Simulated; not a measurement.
# Li on Cu(110): change of the work function

How does Li on the shortbridge site change the work function of Cu(110) as the layer fills?

Method: plane-wave DFT, PBE, built-in PAW.

### Step 1. The structure

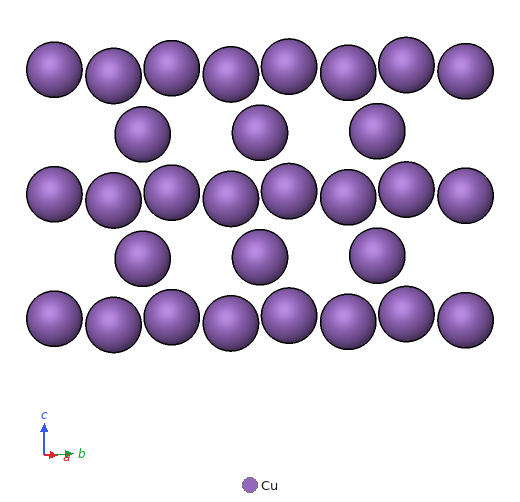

The starting structure, seen from the side, with the c axis up (copper purple). 1×3×1 cells are drawn. Some periodic images of atoms are drawn too.

The cell holds 5 atoms: 5 Cu. Cell: a = 3.610 Å, b = 2.553 Å, c = 23.105 Å, α = 90.0°, β = 90.0°, γ = 90.0°. Vacuum lies along c.

### Step 2. The clean slab

The bare slab comes first, as the zero from which every change is counted. The two lowest layers are held at bulk places and the upper ones relax. The dipole correction removes the false field that a one-sided slab makes across the periodic vacuum, so each face gets a flat vacuum level of its own.

The input, input.yaml:

```yaml
crystal:
  lattice:
    - [3.61, 0.0, 0.0]
    - [0.0, 2.5526554801, 0.0]
    - [0.0, 0.0, 23.1053109602]
  atoms:
    - { symbol: Cu, position: [0.0, 0.0, 0.3895208342] }
    - { symbol: Cu, position: [0.5, 0.5, 0.4447604171] }
    - { symbol: Cu, position: [0.0, 0.0, 0.5] }
    - { symbol: Cu, position: [0.5, 0.5, 0.5552395829] }
    - { symbol: Cu, position: [0.0, 0.0, 0.6104791658] }
kpoints:
  mp_grid: { grid: [8, 12, 1] }
hamiltonian:
  xc: pbe
scf:
  occupations: { method: fermi_dirac, width: 0.1 }
  convergence: { dr2_threshold: 1.0e-08 }
efield:
  axis: 3
  dipole_correction: true
  ramp_position: 0.97
  ramp_width: 0.06
relax:
  f_tol: 0.02
  max_steps: 60
  constraints: [{ sites: [0, 1] }]
output:
  write_potential: true
  write_density: true
  volumetric_format: npy
```

Run with:

```sh
> dft run input.yaml --threads 4 --pin off --max-ram 12288MiB --backend cpu --events-out ev --progress --plain --runs-dir out
```

Numbers of over 12 decimals in the logs are rounded to 6 here.

The program printed:

```text
Engine: dft, aarch64-unknown-linux-gnu
Pseudopotentials: kind: paw
Pseudopotential: Cu, paw, valence charge 19, recommended cutoff 420 eV (normal), Cu.paw
Functional definition: PBE
  parameter kappa = 0.804
  parameter beta = 0.066725
  exchange = pbe_x(kappa = kappa, mu = beta*pi^2/3)
  correlation = pbe_c(beta = beta)
Crystal: 5 atoms, lattice volume = 212.917 Å³
Basis set: ecut = 420 eV, 4169 PW (Γ), exchange–correlation on 50×36×320 points (8 copies of the dense FFT grid, shifted against one another)
Bands: 57, of which v1, the nominal top of the filled ones, is band 48 counted from 1 (47 counted from 0)
Symmetry: 4 space group operations
k-points: 35 of 96
Non-local potential: Cu, projectors of the file, l = 0: 3, l = 1: 2, l = 2: 3, l = 3: 1
PAW form: soft (Blöchl's): semilocal exchange-correlation on the pseudo side does not see the compensation charge
PAW one-centre angular grid: Cu, 590 points (default); XC on 64 Gauss nodes
Initial density: superposition of atomic densities (neutral atoms: chi_scale 0, normalization atom), corrected by the library's trained network
Initial wavefunctions: pseudopotential atomic-orbital guess
Functional: x = pbe(κ = 0.804, μ = 0.219515), c = pbe(β = 0.066725)
SCF iter   1: F=—  HF=-33124.037434 eV  |F-HF|=—  |Δ(HF+E_count)|=         —  Δρ=1.82e-3  dr2=2.63e-2  ethr=1.77e-3  p=0.000 e·Å  D=5.34e-14 V/Å  ΔV_dip=-0.00 eV  dr2_dipole=5.91e-9  V_vac-E_F(+/−)=4.25/4.25 eV  ⟨swp⟩=8.6  Hψ=8681  notcnv=0  defer=23
efield: sawtooth ramp at fractional position 0.9700 (set: `efield.ramp_position`, or a place that a band, a saddle search or an elastic batch's reference lends), width 0.0600; the density the first Hamiltonian is built on has a dipole p = 0.000 e·Å; the dipole correction subtracts the counter field D = 5.34e-14 V/Å, which shifts the + side's vacuum level by -0.00 eV against the − side's; the planar-averaged density in the ramp window peaks in size at 5.8e-6 e/Å³
preconditioner: auto → LDOS  [metal: Δε(μ)=0.017 eV  Ē_g=7.516 eV  σ=0.100 eV  W_gap=0.04  n_scr=38 (ndim 8)  ℏωp=18.9 eV  f_vac=0.661  D(μ)=2.06/eV (n_scr^D=8)  β→1.0]
SCF iter   2: F=—  HF=-33124.049891 eV  |F-HF|=—  |Δ(HF+E_count)|=   1.25e-2  Δρ=4.44e-3  dr2=2.76e-2  ethr=2.77e-5  p=0.000 e·Å  D=2.59e-5 V/Å  ΔV_dip=-0.00 eV  dr2_dipole=2.93e-8  V_vac-E_F(+/−)=4.33/4.34 eV  ⟨swp⟩=2.6  Hψ=4282  notcnv=0  defer=66
SCF iter   3: F=—  HF=-33124.047902 eV  |F-HF|=—  |Δ(HF+E_count)|=   1.99e-3  Δρ=3.60e-3  dr2=1.50e-2  ethr=2.77e-5  p=-0.000 e·Å  D=-9.72e-6 V/Å  ΔV_dip=0.00 eV  dr2_dipole=2.58e-9  V_vac-E_F(+/−)=4.33/4.33 eV  ⟨swp⟩=2.0  Hψ=3841  notcnv=0  defer=66
SCF iter   4: F=—  HF=-33124.044301 eV  |F-HF|=—  |Δ(HF+E_count)|=   3.60e-3  Δρ=4.61e-4  dr2=2.81e-4  ethr=1.58e-5  p=-0.000 e·Å  D=-3.52e-6 V/Å  ΔV_dip=0.00 eV  dr2_dipole=5.91e-10  V_vac-E_F(+/−)=4.30/4.30 eV  ⟨swp⟩=2.0  Hψ=2892  notcnv=0  defer=66
SCF iter   5: F=—  HF=-33124.044289 eV  |F-HF|=—  |Δ(HF+E_count)|=   1.29e-5  Δρ=3.59e-4  dr2=1.81e-4  ethr=2.96e-7  p=-0.000 e·Å  D=-1.40e-7 V/Å  ΔV_dip=0.00 eV  dr2_dipole=5.71e-10  V_vac-E_F(+/−)=4.30/4.30 eV  ⟨swp⟩=2.9  Hψ=4118  notcnv=0  defer=62
SCF iter   6: F=—  HF=-33124.044269 eV  |F-HF|=—  |Δ(HF+E_count)|=   1.97e-5  Δρ=1.08e-4  dr2=1.67e-5  ethr=1.91e-7  p=0.000 e·Å  D=2.63e-8 V/Å  ΔV_dip=-0.00 eV  dr2_dipole=1.92e-10  V_vac-E_F(+/−)=4.30/4.30 eV  ⟨swp⟩=2.0  Hψ=2619  notcnv=0  defer=62
SCF iter   7: F=—  HF=-33124.044270 eV  |F-HF|=—  |Δ(HF+E_count)|=   9.84e-7  Δρ=6.33e-5  dr2=5.88e-6  ethr=1.76e-8  p=0.000 e·Å  D=2.54e-7 V/Å  ΔV_dip=-0.00 eV  dr2_dipole=8.34e-11  V_vac-E_F(+/−)=4.30/4.30 eV  ⟨swp⟩=2.0  Hψ=2852  notcnv=0  defer=62
SCF iter   8: F=—  HF=-33124.044208 eV  |F-HF|=—  |Δ(HF+E_count)|=   6.13e-5  Δρ=2.08e-5  dr2=6.14e-7  ethr=6.19e-9  p=-0.000 e·Å  D=-7.44e-8 V/Å  ΔV_dip=0.00 eV  dr2_dipole=4.70e-11  V_vac-E_F(+/−)=4.30/4.30 eV  ⟨swp⟩=2.0  Hψ=2698  notcnv=0  defer=61
SCF iter   9: F=—  HF=-33124.044209 eV  |F-HF|=—  |Δ(HF+E_count)|=   8.03e-7  Δρ=6.78e-6  dr2=6.55e-8  ethr=6.47e-10  p=0.000 e·Å  D=2.56e-7 V/Å  ΔV_dip=-0.00 eV  dr2_dipole=3.86e-13  V_vac-E_F(+/−)=4.30/4.30 eV  ⟨swp⟩=2.0  Hψ=2905  notcnv=0  defer=60
SCF iter  10: F=-33124.044209 eV  HF=-33124.044209 eV  |F-HF|=2.41e-8  |Δ(HF+E_count)|=   2.21e-7  Δρ=1.92e-6  dr2=5.90e-9  ethr=1.05e-11  p=-0.000 e·Å  D=-2.01e-7 V/Å  ΔV_dip=0.00 eV  dr2_dipole=4.73e-14  V_vac-E_F(+/−)=4.30/4.30 eV  ⟨swp⟩=7.6  Hψ=13797  notcnv=0
SCF 1 converged in 10 iterations: F = -33124.044209 eV  dr2 = 5.90e-9
  greatest PAW one-centre occupation: 1.000 electrons in one spin orbital (limit 2), on the Cu atom at site 0 (counted from 0), in its partial waves of l = 0
relax step   1: F+E_penalty+E_count = -33124.04420945 eV  Δ(F+E_penalty+E_count) = +0.000e0 eV  max|allowed force component| = 4.112e-1 eV/Å  Δτ_max = 0.0000 Å  (10 SCF iters, accepted)
Initial density: handed on by an earlier stage of this run
Initial wavefunctions: those handed on with the density
iter 1 solved again at ethr=2.52e-6 eV; its pass at ethr=3.10e-3 eV (dr2=2.39e-3 eV) is discarded
SCF iter   1: F=—  HF=-33124.056752 eV  |F-HF|=—  |Δ(HF+E_count)|=         —  Δρ=1.52e-3  dr2=2.38e-3  ethr=2.52e-6  p=-0.000 e·Å  D=-7.08e-7 V/Å  ΔV_dip=0.00 eV  dr2_dipole=1.28e-5  V_vac-E_F(+/−)=4.30/4.30 eV  ⟨swp⟩=2.6  Hψ=6273  notcnv=0  defer=68
efield: sawtooth ramp at fractional position 0.9700 (set: `efield.ramp_position`, or a place that a band, a saddle search or an elastic batch's reference lends), width 0.0600; the density the first Hamiltonian is built on has a dipole p = -0.000 e·Å; the dipole correction subtracts the counter field D = -7.08e-7 V/Å, which shifts the + side's vacuum level by +0.00 eV against the − side's; the planar-averaged density in the ramp window peaks in size at 8.1e-6 e/Å³
preconditioner: auto → LDOS  [metal: Δε(μ)=0.044 eV  Ē_g=7.594 eV  σ=0.100 eV  W_gap=0.11  n_scr=38 (ndim 8)  ℏωp=18.9 eV  f_vac=0.661  D(μ)=2.01/eV (n_scr^D=8)  β→1.0]
SCF iter   2: F=—  HF=-33124.057103 eV  |F-HF|=—  |Δ(HF+E_count)|=   3.51e-4  Δρ=2.07e-3  dr2=5.53e-3  ethr=2.50e-6  p=-0.003 e·Å  D=-2.37e-3 V/Å  ΔV_dip=0.05 eV  dr2_dipole=7.98e-5  V_vac-E_F(+/−)=4.35/4.30 eV  ⟨swp⟩=2.1  Hψ=3639  notcnv=0  defer=68  recentre
SCF iter   3: F=—  HF=-33124.056214 eV  |F-HF|=—  |Δ(HF+E_count)|=   8.89e-4  Δρ=1.02e-3  dr2=1.26e-3  ethr=2.50e-6  p=-0.000 e·Å  D=-2.14e-4 V/Å  ΔV_dip=0.00 eV  dr2_dipole=1.25e-6  V_vac-E_F(+/−)=4.30/4.30 eV  ⟨swp⟩=2.0  Hψ=3609  notcnv=0  defer=68
[...]
SCF iter   9: F=—  HF=-33124.055881 eV  |F-HF|=—  |Δ(HF+E_count)|=   4.83e-8  Δρ=3.06e-6  dr2=2.20e-8  ethr=8.12e-11  p=-0.001 e·Å  D=-5.33e-4 V/Å  ΔV_dip=0.01 eV  dr2_dipole=2.36e-9  V_vac-E_F(+/−)=4.31/4.30 eV  ⟨swp⟩=2.0  Hψ=2867  notcnv=0  defer=68
SCF iter  10: F=-33124.055881 eV  HF=-33124.055881 eV  |F-HF|=5.48e-9  |Δ(HF+E_count)|=   2.07e-9  Δρ=1.29e-6  dr2=5.27e-9  ethr=1.05e-11  p=-0.001 e·Å  D=-5.33e-4 V/Å  ΔV_dip=0.01 eV  dr2_dipole=9.30e-10  V_vac-E_F(+/−)=4.31/4.30 eV  ⟨swp⟩=8.7  Hψ=12278  notcnv=0
SCF 2 converged in 10 iterations: F = -33124.055881 eV  dr2 = 5.27e-9
relax step   2: F+E_penalty+E_count = -33124.05588087 eV  Δ(F+E_penalty+E_count) = -1.167e-2 eV  max|allowed force component| = 2.805e-1 eV/Å  Δτ_max = 0.0209 Å  (10 SCF iters, accepted)
SCF iter   1: F=—  HF=-33124.068633 eV  |F-HF|=—  |Δ(HF+E_count)|=         —  Δρ=2.95e-3  dr2=8.60e-3  ethr=9.41e-5  p=-0.001 e·Å  D=-5.33e-4 V/Å  ΔV_dip=0.01 eV  dr2_dipole=4.11e-5  V_vac-E_F(+/−)=4.31/4.30 eV  ⟨swp⟩=4.8  Hψ=4732  notcnv=0  defer=67
efield: sawtooth ramp at fractional position 0.9700 (set: `efield.ramp_position`, or a place that a band, a saddle search or an elastic batch's reference lends), width 0.0600; the density the first Hamiltonian is built on has a dipole p = -0.001 e·Å; the dipole correction subtracts the counter field D = -5.33e-4 V/Å, which shifts the + side's vacuum level by +0.01 eV against the − side's; the planar-averaged density in the ramp window peaks in size at 8.9e-6 e/Å³
preconditioner: auto → LDOS  [metal: Δε(μ)=0.051 eV  Ē_g=7.608 eV  σ=0.100 eV  W_gap=0.13  n_scr=38 (ndim 8)  ℏωp=18.9 eV  f_vac=0.663  D(μ)=1.97/eV (n_scr^D=8)  β→1.0]
SCF iter   2: F=—  HF=-33124.069013 eV  |F-HF|=—  |Δ(HF+E_count)|=   3.80e-4  Δρ=3.65e-3  dr2=1.76e-2  ethr=9.05e-6  p=-0.006 e·Å  D=-5.35e-3 V/Å  ΔV_dip=0.12 eV  dr2_dipole=1.39e-4  V_vac-E_F(+/−)=4.42/4.30 eV  ⟨swp⟩=2.4  Hψ=4218  notcnv=0  defer=69
SCF iter   3: F=—  HF=-33124.067462 eV  |F-HF|=—  |Δ(HF+E_count)|=   1.55e-3  Δρ=2.87e-3  dr2=1.03e-2  ethr=9.05e-6  p=-0.001 e·Å  D=-7.34e-4 V/Å  ΔV_dip=0.02 eV  dr2_dipole=4.26e-6  V_vac-E_F(+/−)=4.32/4.30 eV  ⟨swp⟩=2.2  Hψ=3708  notcnv=0  defer=69
SCF iter   4: F=—  HF=-33124.065518 eV  |F-HF|=—  |Δ(HF+E_count)|=   1.94e-3  Δρ=9.84e-4  dr2=1.27e-3  ethr=9.05e-6  p=-0.001 e·Å  D=-9.99e-4 V/Å  ΔV_dip=0.02 eV  dr2_dipole=1.43e-5  V_vac-E_F(+/−)=4.32/4.30 eV  ⟨swp⟩=2.0  Hψ=2678  notcnv=0  defer=69
SCF iter   5: F=—  HF=-33124.065252 eV  |F-HF|=—  |Δ(HF+E_count)|=   2.66e-4  Δρ=3.00e-4  dr2=1.10e-4  ethr=1.34e-6  p=-0.002 e·Å  D=-1.72e-3 V/Å  ΔV_dip=0.04 eV  dr2_dipole=1.33e-6  V_vac-E_F(+/−)=4.34/4.30 eV  ⟨swp⟩=2.0  Hψ=2828  notcnv=0  defer=69
SCF iter   6: F=—  HF=-33124.065235 eV  |F-HF|=—  |Δ(HF+E_count)|=   1.67e-5  Δρ=2.84e-5  dr2=2.45e-6  ethr=1.16e-7  p=-0.002 e·Å  D=-1.91e-3 V/Å  ΔV_dip=0.04 eV  dr2_dipole=5.27e-7  V_vac-E_F(+/−)=4.34/4.30 eV  ⟨swp⟩=2.0  Hψ=3116  notcnv=0  defer=69
SCF iter   7: F=—  HF=-33124.065176 eV  |F-HF|=—  |Δ(HF+E_count)|=   5.93e-5  Δρ=4.93e-5  dr2=4.13e-6  ethr=2.58e-9  p=-0.002 e·Å  D=-1.96e-3 V/Å  ΔV_dip=0.05 eV  dr2_dipole=3.05e-7  V_vac-E_F(+/−)=4.35/4.30 eV  ⟨swp⟩=3.1  Hψ=4057  notcnv=0  defer=68
SCF iter   8: F=—  HF=-33124.065176 eV  |F-HF|=—  |Δ(HF+E_count)|=   6.90e-8  Δρ=2.53e-5  dr2=1.28e-6  ethr=2.58e-9  p=-0.002 e·Å  D=-1.97e-3 V/Å  ΔV_dip=0.05 eV  dr2_dipole=1.10e-7  V_vac-E_F(+/−)=4.35/4.30 eV  ⟨swp⟩=2.0  Hψ=2816  notcnv=0  defer=68
SCF iter   9: F=—  HF=-33124.065176 eV  |F-HF|=—  |Δ(HF+E_count)|=   9.01e-8  Δρ=9.27e-6  dr2=2.02e-7  ethr=1.35e-9  p=-0.002 e·Å  D=-1.98e-3 V/Å  ΔV_dip=0.05 eV  dr2_dipole=1.57e-8  V_vac-E_F(+/−)=4.35/4.30 eV  ⟨swp⟩=2.1  Hψ=2466  notcnv=0  defer=68
SCF iter  10: F=—  HF=-33124.065176 eV  |F-HF|=—  |Δ(HF+E_count)|=   2.73e-8  Δρ=3.05e-6  dr2=2.70e-8  ethr=2.12e-10  p=-0.002 e·Å  D=-1.97e-3 V/Å  ΔV_dip=0.05 eV  dr2_dipole=3.25e-9  V_vac-E_F(+/−)=4.35/4.30 eV  ⟨swp⟩=2.0  Hψ=2753  notcnv=0  defer=68
SCF iter  11: F=-33124.065176 eV  HF=-33124.065176 eV  |F-HF|=4.52e-8  |Δ(HF+E_count)|=   9.03e-8  Δρ=1.20e-6  dr2=3.78e-9  ethr=1.05e-11  p=-0.002 e·Å  D=-1.97e-3 V/Å  ΔV_dip=0.05 eV  dr2_dipole=2.91e-10  V_vac-E_F(+/−)=4.35/4.30 eV  ⟨swp⟩=9.0  Hψ=13186  notcnv=0
SCF 3 converged in 11 iterations: F = -33124.065176 eV  dr2 = 3.78e-9
relax step   3: F+E_penalty+E_count = -33124.06517577 eV  Δ(F+E_penalty+E_count) = -9.295e-3 eV  max|allowed force component| = 5.219e-3 eV/Å  Δτ_max = 0.0400 Å  (11 SCF iters, accepted)
NSCF: frozen V_eff on 35 k-points
the search or the solves at the SCF's close seem to have found levels that the self-consistency loop had missed (the run counts 3). By its estimate they hold under 1e-12 electrons; where the run keeps them, the occupations were computed again with them
WARN: The output density's exchange-correlation potential varies sharply where the density is thin. Do not read a vacuum level from v_tot or v_xc, or from such a field of the output density. On a cell that repeats whose density bears no net charge and no dipole along the vacuum's axis use v_es (v_loc + v_h of the components); under efield.dipole_correction with no amplitude use v_es + v_field, which holds any externa [...]
SCF converged after 11 iterations
Free energy (F): -33124.065176 eV
Harris-Foulkes:  -33124.065176 eV  (|F-HF|=4.52e-8)
Internal energy: -33124.002237 eV  (E = F + TS)
E sigma→0 (E₀):  -33124.033706 eV
Entropy (-TS):   -0.062939 eV (-12.588 meV/atom)
Fermi energy:    1.564038 eV
Dipole field:    D = -0.001993 V/Å  (p = -0.002346 e·Å, saw-weighted, corrected)
Work function:   Φ+ = 4.3459 eV   Φ− = 4.2998 eV
Levels:          The Fermi level and band energies are counted from a zero that moves with the ramp; work functions are not
--- Per-component energies (eV) ---
  E_band       = -3219.265394
  E_kinetic    = 1497.694829
  E_local      = -201451.182222  (includes V_loc(G=0)·N_el)
  E_nonlocal   = 1959.851697
  E_hartree    = 98811.997756
  E_xc         = -443.263429
  E_vxc        = -571.589956  (∫ρ·V_xc dr)
  E_paw        = -8324.516314  (= ΣΔE_a)
  E_vpaw       = -2278.033758  (= ΣTr[D̂ρ^β])
  E_aug_tail   = 0.001382  (compensation charges beyond the density's cutoff)
  E_efield     = 0.000002  (sawtooth field / dipole correction)
  E_vefield    = -0.000040  (∫n·V_field dr)
  E_ewald      = 74825.414063
  E_smearing   = -0.062939  (= −TS)
  E_closure    = 0.000000  (closes the sum)
  Σ components = -33124.065176   (vs F -33124.065176, Δ=0.00e0)
--- Forces (eV/Å), atoms counted from 1 ---
  atom   1  Cu     0.00000000     0.00000000     0.33797123
  atom   2  Cu     0.00000000     0.00000000    -0.34048931
  atom   3  Cu     0.00000000     0.00000000    -0.00521914
  atom   4  Cu     0.00000000     0.00000000     0.00317911
  atom   5  Cu     0.00000000     0.00000000     0.00457216
  max |Σ_I F_I| component: 1.40e-5 eV/Å
--- Band table (eV; the first three rows and the last of 35) ---
  k-point 0: bands = [... 44 lower, 0.0178, 0.0972, 0.1930, 0.3336, 2.0637, 4.2560, 4.5680, 5.7951, ... 5 higher]
  k-point 1: bands = [... 44 lower, -0.0133, 0.0869, 0.1463, 0.4130, 2.2303, 4.5856, 4.7283, 5.9535, ... 5 higher]
  k-point 2: bands = [... 44 lower, -0.0566, -0.0196, 0.1762, 0.6274, 2.7033, 5.1940, 5.4589, 6.4246, ... 5 higher]
  k-point 34: bands = [... 44 lower, 0.2328, 1.7728, 1.9942, 4.1660, 4.6101, 5.5823, 5.7070, 6.3197, ... 5 higher]
--- Relaxed structure (3 steps of the walk, 3 accepted, 0 SCFs on fresh bases) ---
  F+E_penalty+E_count = -33124.06517577 eV   max|allowed force component| = 5.219e-3 eV/Å
  atoms:
    - { symbol: Cu, position: [0.0, 0.0, 0.3895208342] }
    - { symbol: Cu, position: [0.5, 0.5, 0.4447604171] }
    - { symbol: Cu, position: [0.0, 0.0, 0.499852] }
    - { symbol: Cu, position: [0.5, 0.5, 0.557720] }
    - { symbol: Cu, position: [0.0, 0.0, 0.608096] }
```

It took 39 s on 4 threads of Arm Neoverse V1, shared host; peak memory 0.7 GiB; 2.6 min of CPU time.

Step by step:

```
step  energy less that of the first step (eV)  largest force component (eV/Å)
   1                                   0.0000                          0.4112
   2                                  -0.0117                          0.2805
   3                                  -0.0210                          0.0052
```

The run keeps the 4 symmetry operations that it works with, so distortions that break them were not tested.

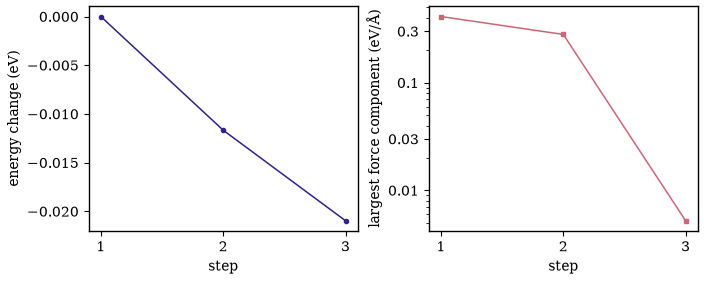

Energy and largest force along the relaxation.

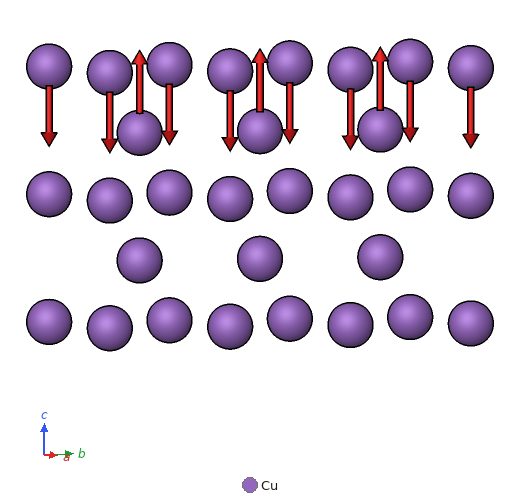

Displacements in the relaxation, exaggerated; the longest in the cell stands for 0.06 Å. 1×3×1 cells are drawn. Some periodic images of atoms are drawn too.

The atoms that moved most (Å):

```
atom     dx     dy      dz  length
 Cu4  0.000  0.000   0.057   0.057
 Cu5  0.000  0.000  -0.055   0.055
```

The relaxed structure:

```xyz
5
Lattice="3.6100 0.0000 0.0000 0.0000 2.5527 0.0000 0.0000 0.0000 23.1053" Properties=species:S:1:pos:R:3
Cu    0.0000    0.0000    9.0000
Cu    1.8050    1.2763   10.2763
Cu    0.0000    0.0000   11.5492
Cu    1.8050    1.2763   12.8863
Cu    0.0000    0.0000   14.0502
```

This step gave:

```
energy at zero smearing        : -33124.0337 eV
work function, upper face      : 4.346 eV
work function, lower face      : 4.300 eV
dipole along the normal        : -0.002346 e·Å
step between the vacuum levels : 0.04607 eV
```

Running mean over 1.276 Å of the planar mean; the ramp of the sawtooth is left out. Table of electron's electrostatic potential energy less the Fermi level by z:

```
z (Å)  electron's electrostatic potential energy less the Fermi level (eV)
    4                                                                 4.30
    5                                                                 4.30
    6                                                                 4.28
    7                                                                 4.06
    8                                                                0.903
    9                                                                -7.51
   10                                                                -8.72
   11                                                                -8.87
   12                                                                -8.33
   13                                                                -9.33
   14                                                                -8.38
   15                                                                0.514
   16                                                                 4.08
   17                                                                 4.32
   18                                                                 4.34
   19                                                                 4.35
   20                                                                 4.35
```

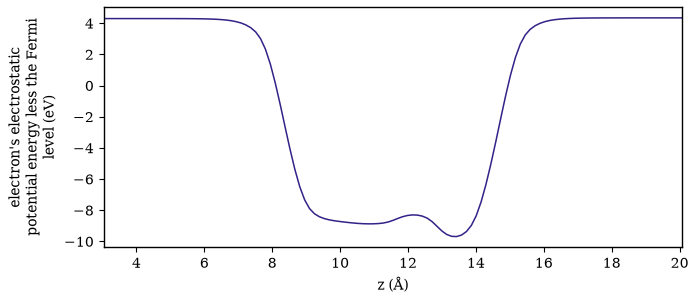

Electron's electrostatic potential energy less the Fermi level, plotted against z.

The relaxation took 3 steps and lowered the energy by 0.021 eV; the largest force on the free atoms ends at 0.0052 eV/Å.

The work function of the upper face is 4.35 eV.

[end of part 1 of 5]

[Logs are printed without paths, hosts, clocks, repeated set-up lines and the standing remarks that a program may print on its own settings, such as how far it seeks lower states.]

[Hosts, paths, dates, database ids (printed as entryN), source tags and the programs' standing remarks are cut or masked in the printed files.]

[Maps of the electrostatic potential energy from the program leave out the sawtooth potential of an applied field or a dipole correction, so their vacuum need not be flat; planar profiles and work functions include it.]
